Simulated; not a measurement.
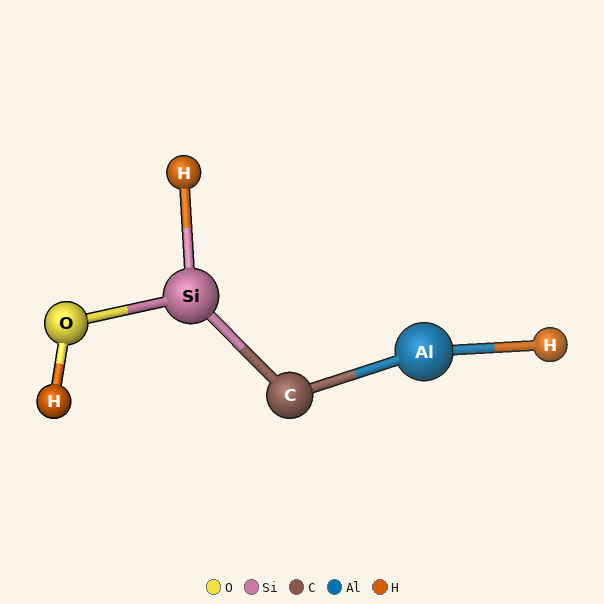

The computed structure is the end point of a PBE0-D4/def2-TZVP optimisation. No frequency run is at hand to confirm it as a minimum. Level of theory: RKS PBE0-D4/def2-TZVPP.

Predict the main results.

The species is CH3AlOSi.
- HOMO energy (Kohn–Sham orbital): −6.23 eV
- LUMO energy (Kohn–Sham orbital): −1.42 eV
- HOMO–LUMO gap: 4.81 eV
- dispersion correction: −13.6 kJ/mol

The PBE0-D4/def2-TZVPP run behind this (7 atoms in its input) took 2.9 s on 2 threads of Arm Neoverse V1. The host was shared with other jobs. The program was a development build.
